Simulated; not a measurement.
# A SrO/KF heterostructure: alignment and tunnelling, part 3 of 5

Is the second crystal in SrO/KF a barrier for electrons, for holes, or both? The lead is SrO rock salt(001) and the layer set into it KF rock salt(001), on a common net of side 3.677 Å (+0.0 % and -4.1 % against typed lattice constants near PBE's). Layer spacings come from each crystal relaxed along the normal on that net, and the joins take the mean spacing. The first steps treat the bulk crystals alone. LDA has lattice constants of its own, so the true strain differs.

LDA DFT, plane waves, PAW files (the session's first sound run).

So far, slowest decay in the lead, at its filling level (Å⁻¹): step 6 (transmission through the layer, stack SrO 7 / KF 1, barrier …) 0.260.

## 7. T(E) of the stack, stack SrO 7 / KF 2, barrier thickness 5.11 Å

Level of this step: LDA DFT, plane waves, PAW files; ballistic transmission by layer matching, the first crystal as both leads.

System of this step: SrO (7) / KF (2). The cell holds 18 atoms: 7 O, 7 Sr, 2 F and 2 K. Its edges and angles: a = 3.677 Å, b = 3.677 Å, c = 22.801 Å, α = 85.4°, β = 85.4°, γ = 90.0°. Regions: 0: SrO, 14 atoms (7 O and 7 Sr); 1: KF, 4 atoms (2 F and 2 K). The structure's axis is c.

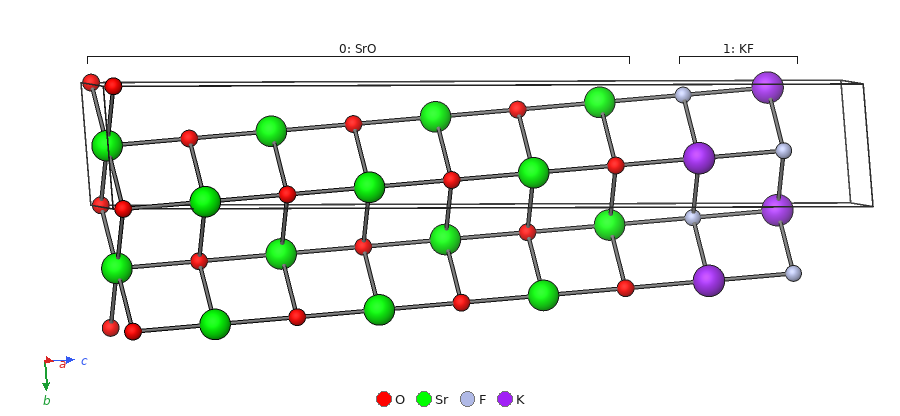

The cell of this step (oxygen red, strontium green, fluorine light blue, potassium purple). 1×2×1 cells are drawn. Some periodic images of atoms are drawn too.

A thicker layer on the same net, with the same lead.

input.yaml reads:

```yaml
crystal:
  lattice:
    - [3.677, 0.0, 0.0]
    - [0.0, 3.677, 0.0]
    - [1.8385, 1.8385, 22.6520805513]
  atoms:
    - { symbol: O, position: [0.0, 0.0, 0.0] }
    - { symbol: Sr, position: [0.5, 0.5, 0.0] }
    - { symbol: O, position: [0.4448102784, 0.4448102784, 0.1103794431] }
    - { symbol: Sr, position: [-0.0551897216, -0.0551897216, 0.1103794431] }
    - { symbol: O, position: [-0.1103794431, -0.1103794431, 0.2207588863] }
    - { symbol: Sr, position: [0.3896205569, 0.3896205569, 0.2207588863] }
    - { symbol: O, position: [0.3344308353, 0.3344308353, 0.3311383294] }
    - { symbol: Sr, position: [-0.1655691647, -0.1655691647, 0.3311383294] }
    - { symbol: O, position: [-0.2207588863, -0.2207588863, 0.4415177725] }
    - { symbol: Sr, position: [0.2792411137, 0.2792411137, 0.4415177725] }
    - { symbol: O, position: [0.2240513922, 0.2240513922, 0.5518972157] }
    - { symbol: Sr, position: [-0.2759486078, -0.2759486078, 0.5518972157] }
    - { symbol: O, position: [-0.3311383294, -0.3311383294, 0.6622766588] }
    - { symbol: Sr, position: [0.1688616706, 0.1688616706, 0.6622766588] }
    - { symbol: F, position: [0.1128488226, 0.1128488226, 0.7743023549] }
    - { symbol: K, position: [-0.3871511774, -0.3871511774, 0.7743023549] }
    - { symbol: F, position: [-0.443987152, -0.443987152, 0.8879743039] }
    - { symbol: K, position: [0.056012848, 0.056012848, 0.8879743039] }
kpoints:
  mp_grid: { grid: [8, 8, 1] }
scf:
  occupations: { method: fixed }
  max_iter: 120
hamiltonian:
  xc: lda
output:
  eigenvalues: true
  transmission:
    leads: [[6, 8]]
    kpoints: [[0.0, 0.0]]
    e_range: [-1.5, 5.0]
    de: 0.08
  write_potential: true
  write_density: true
  volumetric_format: npy
  elf: true
```

Run with:

```
> dft run input.yaml --threads 4 --pin off --max-ram 10240MiB --backend cpu --events-out ev --progress --plain --runs-dir out
```

Numbers of over 12 decimals in the logs are rounded to 6 here.

The program printed:

```text
Warning: crystal.symmetry: narrowed to the stabiliser of the k-point mesh — unitary ops 16 → 4; excluded 12 operations that carry a point of the 8×8×1 mesh (shift [0, 0, 0]) off the mesh (the run samples exactly the mesh kpoints.mp_grid names, as under crystal.symmetry.detect: false, and its converged state has the mesh's symmetry, not the crystal's; ε∞, the Born charges and the force constants of a linear response (`dielectric:` by the response, `phonons.method: dfpt`) are averaged over those of the crystal's operations that the state keeps within a tolerance, where `mesh_tensors`, `unaveraged_element` or `gamma_mean_max_change_ev_ang2` stands beside them; [rest of the remark cut]
[...]
Crystal: 18 atoms, lattice volume = 306.264 Å³
Basis set: ecut = 420 eV, 5967 PW (Γ)
Bands: 90, of which v1, the nominal top of the filled ones, is band 72 counted from 1 (71 counted from 0)
Symmetry: 4 space group operations
k-points: 21 of 64
[...]
SCF iter   1: F=—  HF=-32605.023300 eV  |F-HF|=—  |Δ(HF+E_count)|=         —  Δρ=1.68e-2  dr2=8.28e-1  ethr=1.77e-3  ⟨swp⟩=6.5  Hψ=7889  notcnv=0  defer=304
[...]
SCF iter   8: F=-32604.832841 eV  HF=-32604.832841 eV  |F-HF|=8.22e-8  |Δ(HF+E_count)|=   3.89e-7  Δρ=5.83e-6  dr2=9.15e-8  ethr=6.94e-11  ⟨swp⟩=15.8  Hψ=12021  notcnv=0
SCF 1 converged in 8 iterations: F = -32604.832841 eV  dr2 = 9.15e-8
[...]
transmission: 5 of 42 steps passed
transmission: 13 of 42 steps passed
[...]
transmission: 42 of 42 steps passed
SCF converged after 8 iterations
Free energy (F): -32604.832841 eV
[...]
Internal energy: -32604.832841 eV  (E = F + TS)
E sigma→0 (E₀):  -32604.832841 eV
Fermi energy:    6.956296 eV
[...]
--- Band table (eV; the first three rows and the last of 21) ---
  k-point 0: bands = [... 68 lower, 6.9511, 6.9511, 6.9563, 6.9563, 10.0252, 10.2496, 10.5771, 10.6207, ... 14 higher]
  k-point 1: bands = [... 68 lower, 6.6634, 6.7963, 6.8007, 6.8705, 10.4417, 10.6535, 10.9860, 11.0140, ... 14 higher]
  k-point 2: bands = [... 68 lower, 6.4558, 6.5250, 6.5526, 6.7846, 11.5064, 11.6879, 11.8851, 11.9854, ... 14 higher]
  k-point 20: bands = [... 68 lower, 6.7597, 6.7599, 6.7651, 6.9524, 10.2722, 10.2964, 10.7479, 10.8395, ... 14 higher]
--- Transmission ---
  basis      : 121 plane waves across, 42 finite elements along
  points     : 1, as listed
[...]
channels       : 0.000000e0 a spin
[...]
slowest decay  : 0.2580 /Å at (0.0000, 0.0000)
  junction   : crystal 0 to crystal 0, 8.53 to 28.68 Å
    transmission   : 0.000000e0 a spin
[...]
```

Elapsed: 9.8 s, on 4 threads of Intel Xeon 6975P-C (Granite Rapids), shared host; peak memory 1.1 GiB.

This step gave:

| Item | Value |
| --- | --- |
| free energy | -32604.8328 eV |
| Fermi energy | 6.956 eV |
| gap on the k-mesh | 3.069 eV |
| potential step in the lower lead | 4.1 meV |

One spin. Transmission, mean over the listed wavevectors against energy, zero at the highest filled level on the SCF mesh:

| energy (eV) | transmission, mean over the listed wavevectors |
| --- | --- |
| -1.500 | 0 |
| -1.020 | 0.0166 |
| -0.460 | 0.0387 |
| -0.220 | 0.161 |
| 0.020 | 0.0109 |
| 0.500 | 0 |
| 0.980 | 0 |
| 1.460 | 0 |
| 2.020 | 0 |
| 2.500 | 0 |
| 2.980 | 0 |
| 3.460 | 0.00293 |
| 4.020 | 0.974 |
| 4.500 | 1.03 |

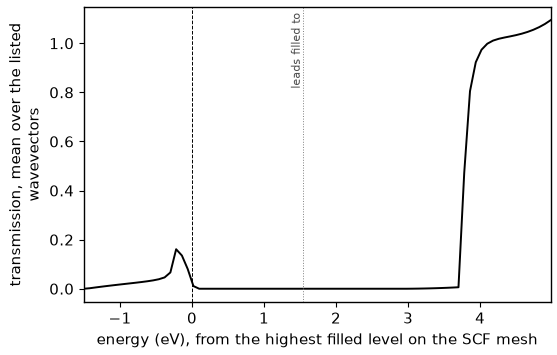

Transmission, mean over the listed wavevectors against energy.

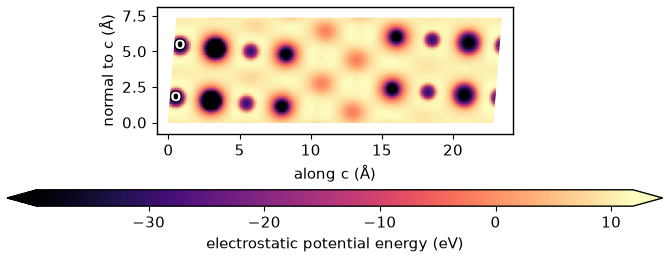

Electrostatic potential energy in the ca plane at fractional y = 0.000, with atoms of O within 0.2 Å of it. With pseudopotentials it is smooth inside the atoms' cores, unlike the true potential. The map starts off the cell's origin, so that atoms lie inside it.

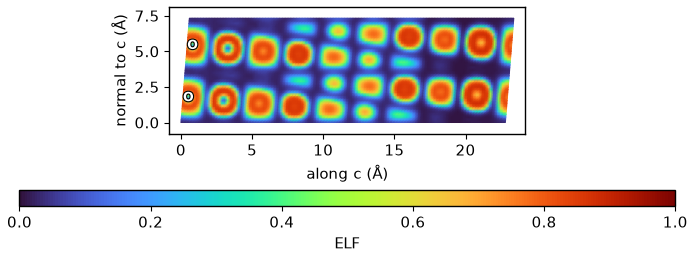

ELF in the ca plane at fractional y = 0.000, with atoms of O within 0.2 Å of it. It is the smooth field of the valence electrons, not physical close to the nuclei. The map starts off the cell's origin, so that atoms lie inside it.

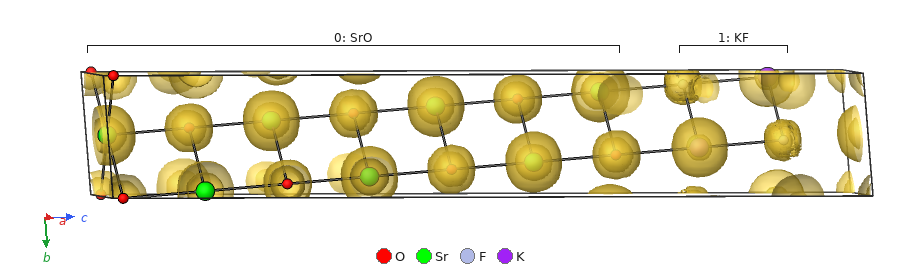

Surface of ELF = 0.81.

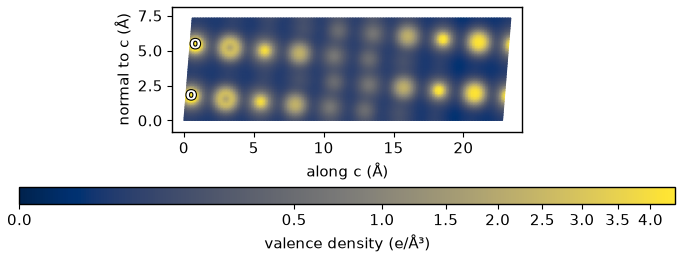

Valence density in the ca plane at fractional y = 0.000, with atoms of O within 0.2 Å of it. It is the smooth field of the valence electrons, not physical close to the nuclei. The map starts off the cell's origin, so that atoms lie inside it. The colour scale is stretched toward low values.

At the listed wavevectors the lead's channels close after +0.02 eV and open again at +3.06 eV (grid energies). At +3.26 eV, 0.2 eV over the upper of these grid energies, the mean transmission is 0.0012, and at -0.18 eV it is 0.15. In the worse lead the potential repeats within 4.1 meV, which the program lets pass.

## 8. Transmission through the layer, stack SrO 7 / KF 3, barrier thickness 7.69 Å

System of this step: SrO (7) / KF (3). The cell holds 20 atoms: 7 O, 7 Sr, 3 F and 3 K. Its edges and angles: a = 3.677 Å, b = 3.677 Å, c = 25.227 Å, α = 90.0°, β = 90.0°, γ = 90.0°. Regions: 0: SrO, 14 atoms (7 O and 7 Sr); 1: KF, 6 atoms (3 F and 3 K). The structure's axis is c.

A thicker layer on the same net, with the same lead.

input.yaml reads:

```yaml
crystal:
  lattice:
    - [3.677, 0.0, 0.0]
    - [0.0, 3.677, 0.0]
    - [0.0, 0.0, 25.2269866974]
  atoms:
    - { symbol: O, position: [0.0, 0.0, 0.0] }
    - { symbol: Sr, position: [0.5, 0.5, 0.0] }
    - { symbol: O, position: [0.5, 0.5, 0.0991130676] }
    - { symbol: Sr, position: [0.0, 0.0, 0.0991130676] }
    - { symbol: O, position: [0.0, 0.0, 0.1982261351] }
    - { symbol: Sr, position: [0.5, 0.5, 0.1982261351] }
    - { symbol: O, position: [0.5, 0.5, 0.2973392027] }
    - { symbol: Sr, position: [0.0, 0.0, 0.2973392027] }
    - { symbol: O, position: [0.0, 0.0, 0.3964522703] }
    - { symbol: Sr, position: [0.5, 0.5, 0.3964522703] }
    - { symbol: O, position: [0.5, 0.5, 0.4955653378] }
    - { symbol: Sr, position: [0.0, 0.0, 0.4955653378] }
    - { symbol: O, position: [0.0, 0.0, 0.5946784054] }
    - { symbol: Sr, position: [0.5, 0.5, 0.5946784054] }
    - { symbol: F, position: [0.5, 0.5, 0.6952696937] }
    - { symbol: K, position: [0.0, 0.0, 0.6952696937] }
    - { symbol: F, position: [0.0, 0.0, 0.7973392027] }
    - { symbol: K, position: [0.5, 0.5, 0.7973392027] }
    - { symbol: F, position: [0.5, 0.5, 0.8994087117] }
    - { symbol: K, position: [0.0, 0.0, 0.8994087117] }
kpoints:
  mp_grid: { grid: [8, 8, 1] }
scf:
  occupations: { method: fixed }
  max_iter: 120
hamiltonian:
  xc: lda
output:
  eigenvalues: true
  transmission:
    leads: [[6, 8]]
    kpoints: [[0.0, 0.0]]
    e_range: [-1.5, 5.0]
    de: 0.08
  write_potential: true
  write_density: true
  volumetric_format: npy
```

The program printed:

```text
[...]
Crystal: 20 atoms, lattice volume = 341.077 Å³
Basis set: ecut = 420 eV, 6685 PW (Γ)
Bands: 100, of which v1, the nominal top of the filled ones, is band 80 counted from 1 (79 counted from 0)
Symmetry: 16 space group operations
[...]
k-points: 15 of 64
[...]
k-point 14: bands = [... 76 lower, 6.5131, 6.5236, 6.5236, 6.7203, 10.0415, 10.0415, 10.5672, 10.5672, ... 16 higher]
--- Transmission ---
  basis      : 121 plane waves across, 46 finite elements along
  points     : 1, as listed
[...]
channels       : 0.000000e0 a spin
[...]
slowest decay  : 0.2581 /Å at (0.0000, 0.0000)
  junction   : crystal 0 to crystal 0, 8.53 to 31.25 Å
    transmission   : 0.000000e0 a spin
[...]
[key lines of the parts left out:]
SCF converged after 9 iterations
Free energy (F): -34897.607854 eV
Fermi energy:    6.720298 eV
```

Wall time 9.2 s (4 threads); peak memory 1.1 GiB.

At the listed wavevectors the lead's channels close after +0.02 eV and open again at +3.06 eV (grid energies). At +3.26 eV, 0.2 eV over the upper of these grid energies, the mean transmission is 2.8e-5, and at -0.18 eV it is 0.032. In the worse lead the potential repeats within 4.1 meV, which the program lets pass.

## 9. T(E) of the stack, stack SrO 7 / KF 4, barrier thickness 10.26 Å

System of this step: SrO (7) / KF (4). The cell holds 22 atoms: 7 O, 7 Sr, 4 F and 4 K. Cell: a = 3.677 Å, b = 3.677 Å, c = 27.923 Å, α = 86.2°, β = 86.2°, γ = 90.0°. Regions: 0: SrO, 14 atoms (7 O and 7 Sr); 1: KF, 8 atoms (4 F and 4 K). The structure's axis is c.

A thicker layer on the same net, with the same lead.

input.yaml reads:

```yaml
crystal:
  lattice:
    - [3.677, 0.0, 0.0]
    - [0.0, 3.677, 0.0]
    - [1.8385, 1.8385, 27.8018928433]
  atoms:
    - { symbol: O, position: [0.0, 0.0, 0.0] }
    - { symbol: Sr, position: [0.5, 0.5, 0.0] }
    - { symbol: O, position: [0.4550332049, 0.4550332049, 0.0899335902] }
    - { symbol: Sr, position: [-0.0449667951, -0.0449667951, 0.0899335902] }
    - { symbol: O, position: [-0.0899335902, -0.0899335902, 0.1798671803] }
    - { symbol: Sr, position: [0.4100664098, 0.4100664098, 0.1798671803] }
    - { symbol: O, position: [0.3650996147, 0.3650996147, 0.2698007705] }
    - { symbol: Sr, position: [-0.1349003853, -0.1349003853, 0.2698007705] }
    - { symbol: O, position: [-0.1798671803, -0.1798671803, 0.3597343607] }
    - { symbol: Sr, position: [0.3201328197, 0.3201328197, 0.3597343607] }
    - { symbol: O, position: [0.2751660246, 0.2751660246, 0.4496679509] }
    - { symbol: Sr, position: [-0.2248339754, -0.2248339754, 0.4496679509] }
    - { symbol: O, position: [-0.2698007705, -0.2698007705, 0.539601541] }
    - { symbol: Sr, position: [0.2301992295, 0.2301992295, 0.539601541] }
    - { symbol: F, position: [0.1845617776, 0.1845617776, 0.6308764447] }
    - { symbol: K, position: [-0.3154382224, -0.3154382224, 0.6308764447] }
    - { symbol: F, position: [-0.361746331, -0.361746331, 0.7234926619] }
    - { symbol: K, position: [0.138253669, 0.138253669, 0.7234926619] }
    - { symbol: F, position: [0.0919455604, 0.0919455604, 0.8161088791] }
    - { symbol: K, position: [-0.4080544396, -0.4080544396, 0.8161088791] }
    - { symbol: F, position: [-0.4543625482, -0.4543625482, 0.9087250963] }
    - { symbol: K, position: [0.0456374518, 0.0456374518, 0.9087250963] }
kpoints:
  mp_grid: { grid: [8, 8, 1] }
scf:
  occupations: { method: fixed }
  max_iter: 120
hamiltonian:
  xc: lda
output:
  eigenvalues: true
  transmission:
    leads: [[6, 8]]
    kpoints: [[0.0, 0.0]]
    e_range: [-1.5, 5.0]
    de: 0.08
  write_potential: true
  write_density: true
  volumetric_format: npy
```

The program printed:

```text
[...]
Crystal: 22 atoms, lattice volume = 375.891 Å³
Basis set: ecut = 420 eV, 7345 PW (Γ)
Bands: 110, of which v1, the nominal top of the filled ones, is band 88 counted from 1 (87 counted from 0)
Symmetry: 4 space group operations
k-points: 21 of 64
[...]
k-point 20: bands = [... 84 lower, 6.3270, 6.3276, 6.3276, 6.5186, 9.8482, 9.8500, 10.3519, 10.3614, ... 18 higher]
--- Transmission ---
  basis      : 121 plane waves across, 49 finite elements along
  points     : 1, as listed
[...]
channels       : 0.000000e0 a spin
[...]
slowest decay  : 0.2580 /Å at (0.0000, 0.0000)
  junction   : crystal 0 to crystal 0, 8.53 to 33.83 Å
    transmission   : 0.000000e0 a spin
[...]
[key lines of the parts left out:]
SCF converged after 9 iterations
Free energy (F): -37190.385930 eV
Fermi energy:    6.520913 eV
```

Run time: 14 s. Hardware: 4 threads; peak memory 1.5 GiB.

At the listed wavevectors the lead's channels close after +0.02 eV and open again at +3.06 eV (grid energies). At +3.26 eV, 0.2 eV over the upper of these grid energies, the mean transmission is 6.2e-7, and at -0.18 eV it is 0.0020. In the worse lead the potential repeats within 4.1 meV, which the program lets pass.

## 10. T(E) of the stack, stack SrO 7 / KF 5, barrier thickness 12.84 Å

System of this step: SrO (7) / KF (5). The cell holds 24 atoms: 7 O, 7 Sr, 5 F and 5 K. Cell: a = 3.677 Å, b = 3.677 Å, c = 30.377 Å, α = 90.0°, β = 90.0°, γ = 90.0°. Regions: 0: SrO, 14 atoms (7 O and 7 Sr); 1: KF, 10 atoms (5 F and 5 K). The structure's axis is c.

A thicker layer on the same net, with the same lead.

input.yaml reads:

```yaml
crystal:
  lattice:
    - [3.677, 0.0, 0.0]
    - [0.0, 3.677, 0.0]
    - [0.0, 0.0, 30.3767989894]
  atoms:
    - { symbol: O, position: [0.0, 0.0, 0.0] }
    - { symbol: Sr, position: [0.5, 0.5, 0.0] }
    - { symbol: O, position: [0.5, 0.5, 0.0823103197] }
    - { symbol: Sr, position: [0.0, 0.0, 0.0823103197] }
    - { symbol: O, position: [0.0, 0.0, 0.1646206395] }
    - { symbol: Sr, position: [0.5, 0.5, 0.1646206395] }
    - { symbol: O, position: [0.5, 0.5, 0.2469309592] }
    - { symbol: Sr, position: [0.0, 0.0, 0.2469309592] }
    - { symbol: O, position: [0.0, 0.0, 0.3292412789] }
    - { symbol: Sr, position: [0.5, 0.5, 0.3292412789] }
    - { symbol: O, position: [0.5, 0.5, 0.4115515986] }
    - { symbol: Sr, position: [0.0, 0.0, 0.4115515986] }
    - { symbol: O, position: [0.0, 0.0, 0.4938619184] }
    - { symbol: Sr, position: [0.5, 0.5, 0.4938619184] }
    - { symbol: F, position: [0.5, 0.5, 0.5773998544] }
    - { symbol: K, position: [0.0, 0.0, 0.5773998544] }
    - { symbol: F, position: [0.0, 0.0, 0.6621654068] }
    - { symbol: K, position: [0.5, 0.5, 0.6621654068] }
    - { symbol: F, position: [0.5, 0.5, 0.7469309592] }
    - { symbol: K, position: [0.0, 0.0, 0.7469309592] }
    - { symbol: F, position: [0.0, 0.0, 0.8316965116] }
    - { symbol: K, position: [0.5, 0.5, 0.8316965116] }
    - { symbol: F, position: [0.5, 0.5, 0.9164620639] }
    - { symbol: K, position: [0.0, 0.0, 0.9164620639] }
kpoints:
  mp_grid: { grid: [8, 8, 1] }
scf:
  occupations: { method: fixed }
  max_iter: 120
hamiltonian:
  xc: lda
output:
  eigenvalues: true
  dos: { projected: true, e_range: [-5, 7], de: 0.05 }
  transmission:
    leads: [[6, 8]]
    kpoints: [[0.0, 0.0]]
    e_range: [-1.5, 5.0]
    de: 0.08
  write_potential: true
  write_density: true
  volumetric_format: npy
checkpoint:
  write: b5.run
  compress: false
  write_wavefunctions: false
```

The program printed:

```text
[...]
Crystal: 24 atoms, lattice volume = 410.704 Å³
Basis set: ecut = 420 eV, 8053 PW (Γ)
Bands: 120, of which v1, the nominal top of the filled ones, is band 96 counted from 1 (95 counted from 0)
Symmetry: 16 space group operations
[...]
k-points: 15 of 64
[...]
k-point 14: bands = [... 92 lower, 6.1641, 6.1653, 6.1653, 6.3565, 9.6866, 9.6866, 10.1959, 10.1959, ... 20 higher]
--- Transmission ---
  basis      : 121 plane waves across, 54 finite elements along
  points     : 1, as listed
[...]
channels       : 0.000000e0 a spin
[...]
slowest decay  : 0.2580 /Å at (0.0000, 0.0000)
  junction   : crystal 0 to crystal 0, 8.53 to 36.40 Å
    transmission   : 0.000000e0 a spin
[...]
[key lines of the parts left out:]
SCF converged after 11 iterations
Free energy (F): -39483.163088 eV
Fermi energy:    6.358513 eV
```

Elapsed: 15 s, on 4 threads; peak memory 1.5 GiB.

At the listed wavevectors the lead's channels close after +0.02 eV and open again at +3.06 eV (grid energies). At +3.26 eV, 0.2 eV over the upper of these grid energies, the mean transmission is 1.4e-8, and at -0.18 eV it is 2.6e-4. In the worse lead the potential repeats within 4.1 meV, which the program lets pass.

## 11. Comparing the runs

Times are for 4 threads of Intel Xeon 6975P-C (Granite Rapids), shared host. Results by setting:

| no. | barrier thickness (Å) | potential step in the lower lead (meV) | time | memory (GiB) |
| --- | --- | --- | --- | --- |
| 1 | 2.54 | 4.7 | 7 s | 0.88 |
| 2 | 5.11 | 4.1 | 9.8 s | 1.1 |
| 3 | 7.69 | 4.1 | 9.2 s | 1.1 |
| 4 | 10.26 | 4.1 | 14 s | 1.5 |
| 5 | 12.84 | 4.1 | 15 s | 1.5 |

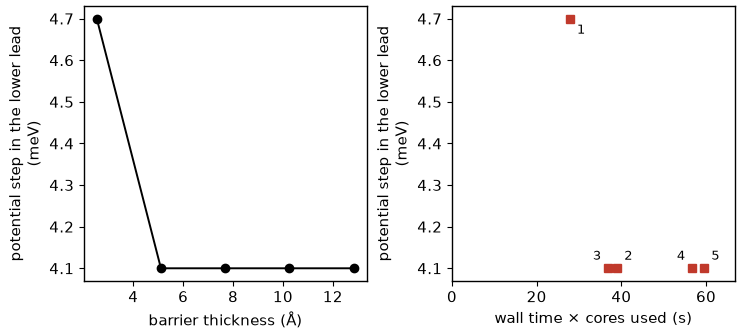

The series as plots; the last panel sets the first result against cost, with the runs numbered as in the table.

The runs together. Transmission, mean over the listed wavevectors against energy, zero at the highest filled level on the SCF mesh:

| energy (eV) | 2.54 | 5.11 | 7.69 | 10.26 | 12.84 |
| --- | --- | --- | --- | --- | --- |
| -1.500 | 0.0572 | 0 | 0 | 0 | 0 |
| -1.020 | 0.415 | 0.0166 | 0.00223 | 1.7e-4 | 2.1e-5 |
| -0.460 | 1.00 | 0.0387 | 0.0106 | 4.8e-4 | 7.6e-5 |
| 0.020 | 0 | 0.0109 | 0.00102 | 1.1e-4 | 1.2e-5 |
| 0.500 | 0 | 0 | 0 | 0 | 0 |
| 0.980 | 0 | 0 | 0 | 0 | 0 |
| 1.460 | 0 | 0 | 0 | 0 | 0 |
| 2.020 | 0 | 0 | 0 | 0 | 0 |
| 2.500 | 0 | 0 | 0 | 0 | 0 |
| 2.980 | 0.0244 | 0 | 0 | 0 | 0 |
| 3.460 | 0.137 | 0.00293 | 8.3e-5 | 2.2e-6 | 6.2e-8 |
| 4.020 | 1.20 | 0.974 | 0.995 | 0.991 | 0.958 |
| 4.500 | 1.27 | 1.03 | 1.00 | 1.00 | 1.000 |

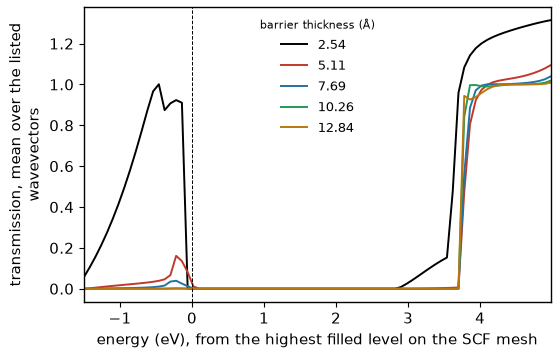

Transmission, mean over the listed wavevectors against energy.

(Continued in part 4 of 5.)

[Logs are printed without paths, hosts, clocks, repeated set-up lines and the standing remarks that a program may print on its own settings, such as how far it seeks lower states.]

[Hosts, paths, dates, database ids (printed as entryN), source tags and the programs' standing remarks are cut or masked in the printed files.]
